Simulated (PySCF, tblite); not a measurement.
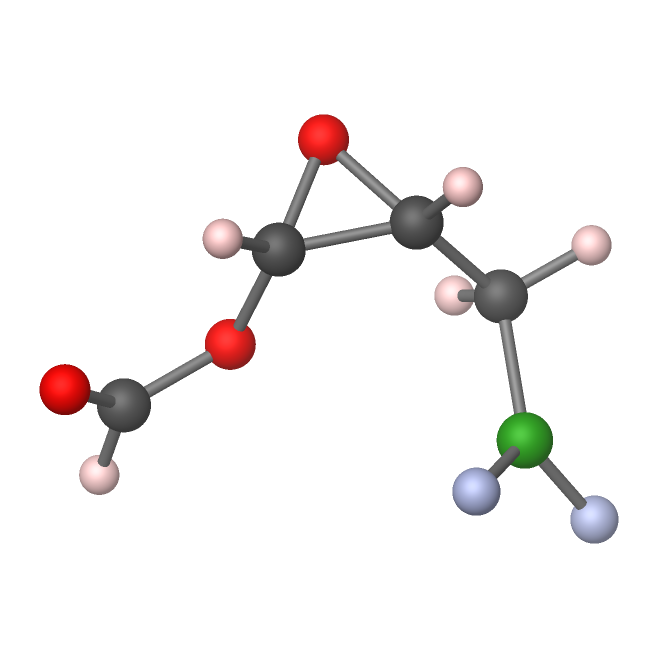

Rendered structure (ball-and-stick style). Every bond is drawn as one stick, whatever its order. Colours: oxygen red, carbon dark grey, boron green, fluorine light blue, hydrogen pink.

The geometry was computed by an optimisation with GFN2-xTB. A GFN2-xTB frequency run at this geometry shows a minimum.

What does the picture show?

The molecule is C₄H₅BF₂O₃. SMILES: `O=CO[C@@H]1O[C@@H]1CB(F)F`. Independent rings (smallest set): 1 of 3 members. Among its groups: ether, ester. The point group is C1. Coordination, clear cases only: 1 C trigonal planar; 1 O bent; 1 C tetrahedral; 1 B trigonal planar.

More results for the same structure follow; atom numbers are the same in all pictures, views and colours differ.

## Shape

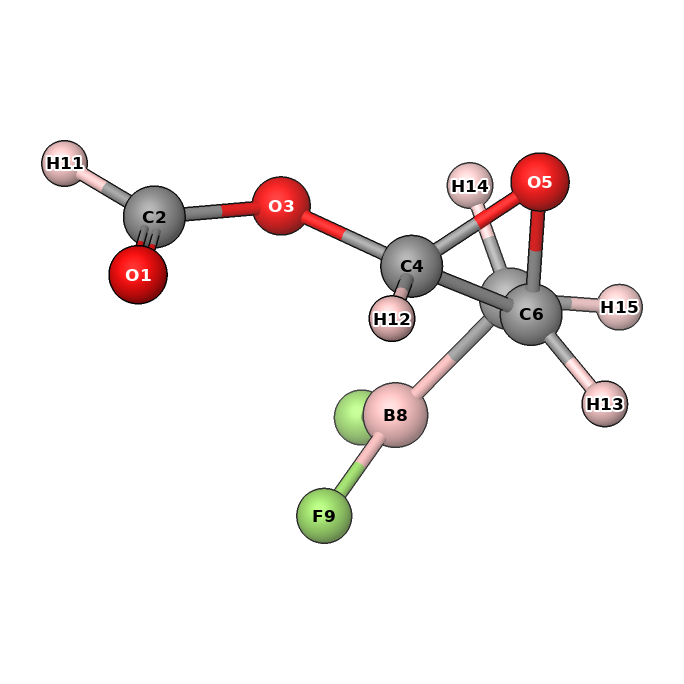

C7 lies behind C6. The molecule seen nearly along the C6–C7 bond, C6 in front. Depth is shown by fading: the farther an atom, the more it takes the colour of the background. A GFN2-xTB frequency run at this geometry shows a minimum.

What is the torsion angle O5–C6–C7–B8? The sign is positive where the front bond must turn clockwise to cover the back bond.

Answer. −139°, anticlinal.

## NMR shielding

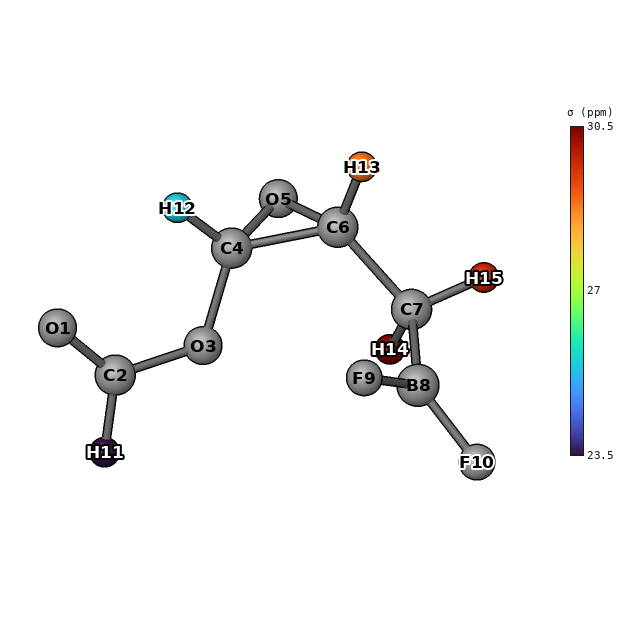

Atoms are coloured by their isotropic NMR shieldings (H only, the others grey). A GFN2-xTB frequency run at this geometry shows a minimum. Method: GIAO PBE0/pcSseg-1 NMR shielding, non-relativistic, gas phase (PySCF 2.14.0).

Give the isotropic NMR shieldings of the H atoms atom by atom.

```tsv
atom	σ (ppm)
H11	23.54
H12	25.45
H13	28.88
H14	30.42
H15	29.69
```

## Electronic properties

A GFN2-xTB frequency run at this geometry shows a minimum. Properties computed with PBE0/pcSseg-1, gas phase (PySCF 2.14.0).

What does the calculation give?

- dipole moment: 1.87 D
- HOMO energy (Kohn–Sham orbital): −8.38 eV
- LUMO energy (Kohn–Sham orbital): −0.28 eV
- HOMO–LUMO gap: 8.11 eV

## Ring current

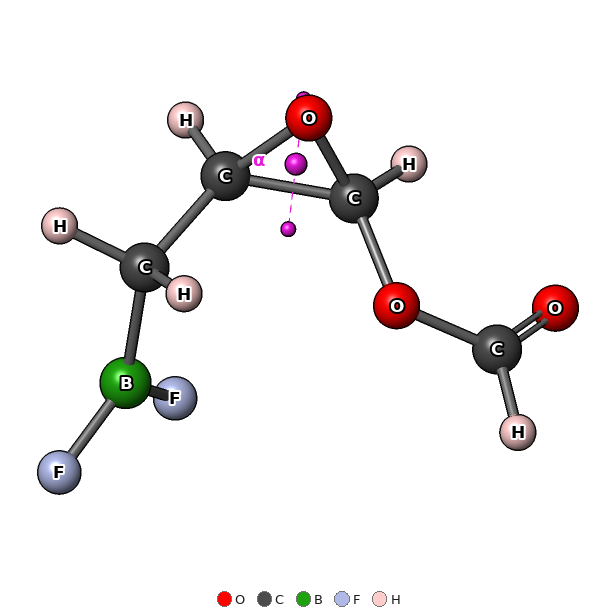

The small points mark where nucleus-independent chemical shifts (NICS) were computed: at the centre of each lettered ring and 1 Å above and below it. A GFN2-xTB frequency run at this geometry shows a minimum. Properties computed with GIAO PBE0/pcSseg-1 NMR shielding, non-relativistic, gas phase (PySCF 2.14.0).

Give NICS(0), NICS(1) and the out-of-plane component NICS(1)zz for each ring (means of the two sides).

| ring | members | NICS(0) | NICS(1) | NICS(1)zz |
| --- | --- | --- | --- | --- |
| α | C2O | −43.7 | −5.9 | −18.3 |

Values in ppm.

The geometry is semi-empirical. Around B such bond lengths and angles can be off by a tenth of an ångström or more and by several degrees, and values that hang on the shape move with them.

Wall-clock times with 15 atoms in the input: PBE0/pcSseg-1 NMR shielding in PySCF, 31 s, on one thread of Arm Neoverse V2. The times give a sense of scale. The hosts were shared, so the times are rough.
